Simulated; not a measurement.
```yaml
crystal:
  periodic: [false, false, false]
  atoms:
    - {symbol: Se, position_ang: [-0.776454, -0.190845, -3.411503]}
    - {symbol: H, position_ang: [0.060123, -1.359538, -3.119951]}
    - {symbol: H, position_ang: [0.337271, 0.476232, -4.095209]}
    - {symbol: Ge, position_ang: [-2.181523, -0.467028, 0.200442]}
    - {symbol: Ge, position_ang: [-0.183906, 0.542625, 1.129964]}
    - {symbol: Ge, position_ang: [1.266429, 1.631743, -0.478461]}
    - {symbol: Ge, position_ang: [1.082080, -1.152338, 2.316275]}
    - {symbol: H, position_ang: [-3.077864, -0.951988, 1.355671]}
    - {symbol: H, position_ang: [-2.977125, 0.528906, -0.657372]}
    - {symbol: H, position_ang: [-1.816837, -1.688738, -0.661024]}
    - {symbol: H, position_ang: [-0.634232, 1.608481, 2.152818]}
    - {symbol: H, position_ang: [2.328256, 2.438603, 0.294475]}
    - {symbol: H, position_ang: [0.489838, 2.592251, -1.392146]}
    - {symbol: H, position_ang: [1.993444, 0.588660, -1.341611]}
    - {symbol: H, position_ang: [0.223612, -1.814562, 3.407556]}
    - {symbol: H, position_ang: [2.331884, -0.542623, 2.973956]}
    - {symbol: H, position_ang: [1.534806, -2.239840, 1.326121]}
basis:
  gaussian: {orbitals: "def2-TZVPPD.json"}
correlation: {method: ccsd_t}
```

Describe the molecule in this file.

It has 17 atoms: 4 germanium, 12 hydrogen and 1 selenium (Ge4H12Se). As SMILES it reads `[GeH3][GeH]([GeH3])[GeH3].[SeH2]`. Judged by distances it falls into 2 fragments: H2Se, Ge4H10. The point group is C1. Coordination: 1 Se bent; 4 Ge tetrahedral.

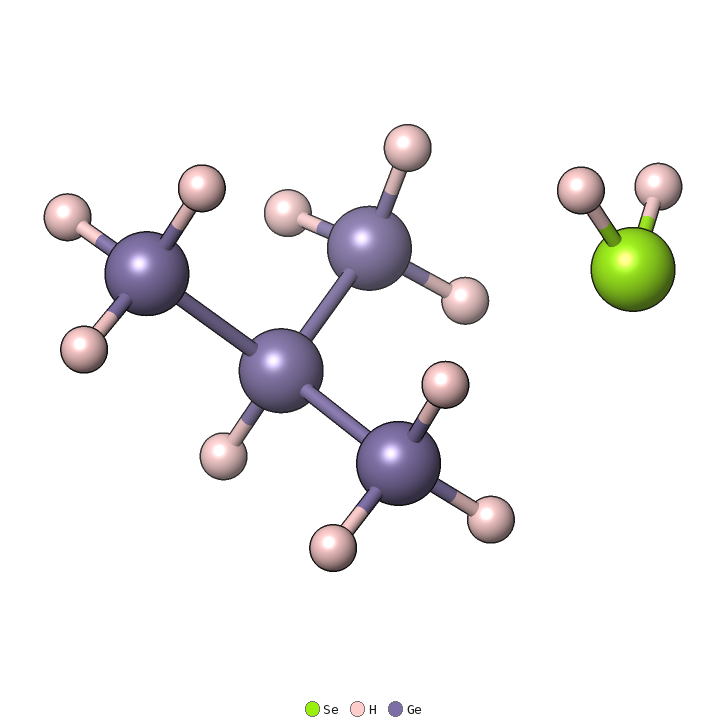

(Drawn from a calculation with the program.)

Run time: the CCSD(T)/def2-TZVPPD run behind this (17 atoms in its input) took 40 s on one NVIDIA H100 GPU, with 11 threads (processor not recorded). The program was a development build.
